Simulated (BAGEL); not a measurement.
# GeH4S (SMILES [SH][GeH3]): levels of theory compared

Wanted: a comparison of 4 runs (B3LYP/6-31G*, B3LYP/def2-SVPD, PBE0/def2-SVPD, RI-MP2/def2-SVPD) of GeH4S. 

Program for the calculation: BAGEL 1.2.2.

2 further runs of the same task are left out: 2 that didn't finish.

## Step 1: The structure to begin with

GeH4S: 6 atoms, total charge 0, spin state singlet. SMILES: `[SH][GeH3]`. The shape is that of a PBE0-D4/def2-TZVP optimisation.

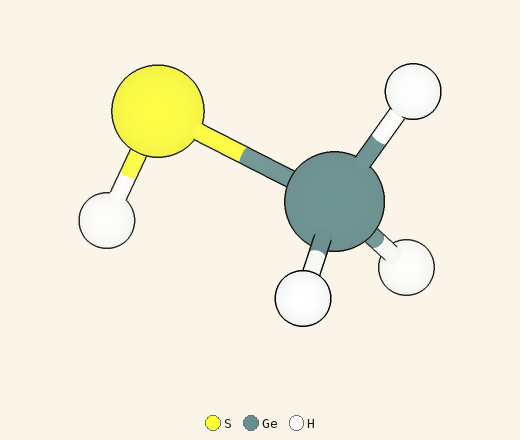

Viewed from a chosen angle; sulfur yellow, germanium teal, hydrogen white.

## Step 2: The energy at B3LYP/6-31G(d) (density fitting with qzvpp-jkfit, spherical functions) (run 1)

input.json reads:

```json
{ "bagel" : [

{
  "title" : "molecule",
  "basis" : "6-31gs.json",
  "df_basis" : "qzvpp-jkfit",
  "angstrom" : true,
  "geometry" : [
    { "atom" : "S", "xyz" : [    0.843400,   -1.117400,    1.012200 ] },
    { "atom" : "Ge", "xyz" : [   -0.180000,    0.501500,   -0.118600 ] },
    { "atom" : "H", "xyz" : [    0.574500,   -2.069200,    0.103800 ] },
    { "atom" : "H", "xyz" : [   -1.667600,    0.166300,   -0.305900 ] },
    { "atom" : "H", "xyz" : [    0.485600,    0.702400,   -1.488700 ] },
    { "atom" : "H", "xyz" : [   -0.013600,    1.752500,    0.751000 ] }
  ]
},
{
  "title" : "ks",
  "xc_func" : "b3lyp"
},
{
  "title" : "print",
  "file" : "orbitals.molden",
  "orbitals" : true
}

]}
```

The basis set 6-31G* is read from a file made from the Basis Set Exchange's data (not shown).

Started as:

```bash
$ BAGEL_NUM_THREADS=1 BAGEL input.json > input.out
```

The program printed:

```text
* using 1 threads per process

  ===============================================================
  ===============================================================

  *** Geometry ***

  { "atom" : "S", "xyz" : [      1.593795,     -2.111580,      1.912781 ] },
  { "atom" : "Ge", "xyz" : [     -0.340151,      0.947698,     -0.224122 ] },
  { "atom" : "H", "xyz" : [      1.085648,     -3.910221,      0.196154 ] },
  { "atom" : "H", "xyz" : [     -3.151307,      0.314261,     -0.578067 ] },
  { "atom" : "H", "xyz" : [      0.917651,      1.327344,     -2.813235 ] },
  { "atom" : "H", "xyz" : [     -0.025700,      3.311745,      1.419184 ] },

  Number of auxiliary basis functions:      466

  Since a DF basis is specified, we compute 2- and 3-index integrals:
    o Being stored without compression. Storage requirement is 0.013 GB

  Number of basis functions:       58
  Number of electrons      :       52

    * METHOD: MOLECULE                             0.21

  *** Kohn-Sham DFT ***

    * Removing 8923 points whose weight is below 1.00e-10
    * Grid points: 80513

  === Nuclear Repulsion ===
   176.8637763218

       - DIIS with orbital gradients will be used.

  === KS iteration (b3lyp / 6-31gs.json) ===
      0      -2410.66045856          0.13763498           0.23
      1      -2182.73968031          0.22386738           0.22
      2      -2258.90818749          0.12204842           0.21
      3      -2347.44158810          0.17538228           0.22
      4      -2465.64420836          0.18378449           0.21
      5      -2474.63222046          0.07211385           0.22
      6      -2476.65885022          0.02994455           0.22
      7      -2476.86309380          0.04888108           0.22
      8      -2475.54419437          0.05674661           0.22
      9      -2477.34706573          0.00576564           0.22
     10      -2477.36192880          0.00209266           0.22
     11      -2477.36387715          0.00044270           0.22
     12      -2477.36394075          0.00018829           0.22
     13      -2477.36395329          0.00006127           0.22
     14      -2477.36395402          0.00000575           0.22
     15      -2477.36395403          0.00000151           0.21
     16      -2477.36395403          0.00000072           0.22
     17      -2477.36395403          0.00000010           0.22
     18      -2477.36395403          0.00000002           0.23
     19      -2477.36395403          0.00000001           0.23
    * SCF iteration converged.

    * Permanent dipole moment:
           (    0.315896,    -0.119614,     0.517675) a.u.

    * METHOD: KS                                   4.65

    * METHOD: PRINT                                0.01

  ===============================================================
```

Run time: 5.1 s. Hardware: 1 thread of Arm Neoverse V1, shared host; peak memory 0.28 GiB.

## Step 3: The energy at B3LYP/def2-SVPD (density fitting with qzvpp-jkfit) (run 2)

dft.json reads:

```json
{ "bagel": [

{
  "title": "molecule",
  "basis": "def2-svpd.json",
  "df_basis": "qzvpp-jkfit",
  "angstrom": true,
  "geometry": [
    { "atom": "S", "xyz": [    0.843400,   -1.117400,    1.012200 ] },
    { "atom": "Ge", "xyz": [   -0.180000,    0.501500,   -0.118600 ] },
    { "atom": "H", "xyz": [    0.574500,   -2.069200,    0.103800 ] },
    { "atom": "H", "xyz": [   -1.667600,    0.166300,   -0.305900 ] },
    { "atom": "H", "xyz": [    0.485600,    0.702400,   -1.488700 ] },
    { "atom": "H", "xyz": [   -0.013600,    1.752500,    0.751000 ] }
  ]
},
{
  "title": "ks",
  "xc_func": "b3lyp"
},
{
  "title": "print",
  "file": "orbitals.molden",
  "orbitals": true
}

]}
```

The basis set def2-SVPD is read from a file made from the Basis Set Exchange's data (not shown).

Started as:

```bash
$ BAGEL_NUM_THREADS=1 BAGEL dft.json > dft.out
```

The program printed:

```text
* using 1 threads per process

  ===============================================================
  ===============================================================

  *** Geometry ***

  { "atom" : "S", "xyz" : [      1.593795,     -2.111580,      1.912781 ] },
  { "atom" : "Ge", "xyz" : [     -0.340151,      0.947698,     -0.224122 ] },
  { "atom" : "H", "xyz" : [      1.085648,     -3.910221,      0.196154 ] },
  { "atom" : "H", "xyz" : [     -3.151307,      0.314261,     -0.578067 ] },
  { "atom" : "H", "xyz" : [      0.917651,      1.327344,     -2.813235 ] },
  { "atom" : "H", "xyz" : [     -0.025700,      3.311745,      1.419184 ] },

  Number of auxiliary basis functions:      466

  Since a DF basis is specified, we compute 2- and 3-index integrals:
    o Being stored without compression. Storage requirement is 0.035 GB

  Number of basis functions:       97
  Number of electrons      :       52

    * METHOD: MOLECULE                             0.24

  *** Kohn-Sham DFT ***

    * Removing 8923 points whose weight is below 1.00e-10
    * Grid points: 80513

  === Nuclear Repulsion ===
   176.8637763218

       - DIIS with orbital gradients will be used.

  === KS iteration (b3lyp / def2-svpd.json) ===
      0      -2418.22369256          0.09103046           0.37
      1      -2159.46306835          0.15096880           0.35
      2      -2268.47936819          0.09719940           0.36
      3      -2448.60417881          0.11986400           0.36
      4      -2438.58816509          0.28208008           0.36
      5      -2458.60536235          0.13904124           0.36
      6      -2375.44170113          0.32945009           0.36
      7      -2214.83534269          0.20854983           0.36
      8      -2356.68401142          0.16300911           0.37
      9      -2473.14274398          0.07947664           0.36
     10      -2476.43554368          0.04453042           0.34
     11      -2477.20204696          0.01316768           0.35
     12      -2477.28114499          0.00510022           0.36
     13      -2477.29613537          0.00044881           0.36
     14      -2477.29625035          0.00007265           0.36
     15      -2477.29625249          0.00002231           0.36
     16      -2477.29625272          0.00000298           0.38
     17      -2477.29625273          0.00000115           0.37
     18      -2477.29625273          0.00000030           0.38
     19      -2477.29625273          0.00000010           0.37
     20      -2477.29625273          0.00000001           0.38
     21      -2477.29625273          0.00000001           0.38
    * SCF iteration converged.

    * Permanent dipole moment:
           (    0.264172,    -0.129843,     0.419672) a.u.

    * METHOD: KS                                   8.33

    * METHOD: PRINT                                0.02

  ===============================================================
```

Run time: 9 s. Hardware: 1 thread of Arm Neoverse V1, shared host; peak memory 0.39 GiB.

Run 3 isn't shown in full; the table further down has it.

## Step 4: A single-point energy at RI-MP2/def2-SVPD (density fitting with qzvpp-jkfit) (run 4)

input.json reads:

```json
{ "bagel" : [

{
  "title" : "molecule",
  "basis" : "def2-svpd.json",
  "df_basis" : "qzvpp-jkfit",
  "angstrom" : true,
  "geometry" : [
    { "atom" : "S", "xyz" : [       0.843400,      -1.117400,       1.012200 ] },
    { "atom" : "Ge", "xyz" : [      -0.180000,       0.501500,      -0.118600 ] },
    { "atom" : "H", "xyz" : [       0.574500,      -2.069200,       0.103800 ] },
    { "atom" : "H", "xyz" : [      -1.667600,       0.166300,      -0.305900 ] },
    { "atom" : "H", "xyz" : [       0.485600,       0.702400,      -1.488700 ] },
    { "atom" : "H", "xyz" : [      -0.013600,       1.752500,       0.751000 ] }
  ]
},

{ "title" : "hf", "charge" : 0 },

{ "title" : "mp2", "charge" : 0, "ncore" : 14 }

]}
```

The basis set def2-SVPD is read from a file made from the Basis Set Exchange's data (not shown).

Started as:

```bash
$ BAGEL_NUM_THREADS=1 BAGEL input.json > input.out
```

The program printed:

```text
* using 1 threads per process

  ===============================================================
  ===============================================================

  *** Geometry ***

  { "atom" : "S", "xyz" : [      1.593795,     -2.111580,      1.912781 ] },
  { "atom" : "Ge", "xyz" : [     -0.340151,      0.947698,     -0.224122 ] },
  { "atom" : "H", "xyz" : [      1.085648,     -3.910221,      0.196154 ] },
  { "atom" : "H", "xyz" : [     -3.151307,      0.314261,     -0.578067 ] },
  { "atom" : "H", "xyz" : [      0.917651,      1.327344,     -2.813235 ] },
  { "atom" : "H", "xyz" : [     -0.025700,      3.311745,      1.419184 ] },

  Number of auxiliary basis functions:      466

  Since a DF basis is specified, we compute 2- and 3-index integrals:
    o Being stored without compression. Storage requirement is 0.035 GB

  Number of basis functions:       97
  Number of electrons      :       52

    * METHOD: MOLECULE                             0.23

  *** RHF ***

  === Nuclear Repulsion ===
   176.8637763218

      * DIIS with orbital gradients will be used.

  === RHF iteration (def2-svpd.json) ===
      0      -2474.79378508          0.00939564           0.09
      1      -2474.84856064          0.00433721           0.09
      2      -2474.85822939          0.00123523           0.09
      3      -2474.85927785          0.00030529           0.09
      4      -2474.85934083          0.00008191           0.09
      5      -2474.85934782          0.00001558           0.09
      6      -2474.85934809          0.00000331           0.09
      7      -2474.85934810          0.00000097           0.09
      8      -2474.85934810          0.00000024           0.09
      9      -2474.85934810          0.00000009           0.09
     10      -2474.85934810          0.00000003           0.09
     11      -2474.85934810          0.00000001           0.09
     12      -2474.85934810          0.00000000           0.09
    * SCF iteration converged.

    * Permanent dipole moment:
           (    0.302965,    -0.148282,     0.481758) a.u.

    * METHOD: HF                                   1.42

  *** RHF ***

  === Nuclear Repulsion ===
   176.8637763218

      * DIIS with orbital gradients will be used.

  === RHF iteration (def2-svpd.json) ===
      0      -2474.85934810          0.00000000           0.09
    * SCF iteration converged.

    * Permanent dipole moment:
           (    0.302965,    -0.148282,     0.481758) a.u.

  === DF-MP2 calculation ===

    * freezing 14 orbitals
    * 3-index integral transformation done
    * assembly done

      MP2 correlation energy:   -0.3870341192      0.05

      MP2 total energy:       -2475.2463822211

    * METHOD: MP2                                  0.23

  ===============================================================
```

It took 2 s on 1 thread of Arm Neoverse V1, shared host; peak memory 0.13 GiB.

## Step 5: Overview of the runs

| run | level | frozen core orbitals | energy (Eh) | dipole moment (D) | HOMO energy (eV) | LUMO energy (eV) | wall time |
| --- | --- | --- | --- | --- | --- | --- | --- |
| 1 | B3LYP/6-31G* (density fitting with qzvpp-jkfit, spherical functions) | – | -2477.363954 | 1.57 | -6.92 | -0.23 | 5.1 s |
| 2 | B3LYP/def2-SVPD (density fitting with qzvpp-jkfit) | – | -2477.296253 | 1.30 | -7.11 | -0.60 | 9 s |
| 3 | PBE0/def2-SVPD (density fitting with qzvpp-jkfit) | – | -2476.825350 | 1.36 | -7.36 | -0.33 | 9.3 s |
| 4 | RI-MP2/def2-SVPD (density fitting with qzvpp-jkfit) | 14 | -2475.246382 | – | – | – | 2 s |

## Step 6: Summary of results

```
                                           quantity           value
                                run 4: total energy  -2475.24638 Eh
run 4: correlation energy (14 core orbitals frozen)      -387.0 mEh
```

Over runs 1, 2, 3 the dipole moment (its size) runs from 1.30 D (B3LYP/def2-SVPD) to 1.57 D (B3LYP/6-31G*). Over runs 1, 2, 3 the HOMO–LUMO gap runs from 6.51 eV (B3LYP/def2-SVPD) to 7.03 eV (PBE0/def2-SVPD). Totals of different functionals can't be ranked against each other. All runs together took 25 s, the longest 9.3 s.
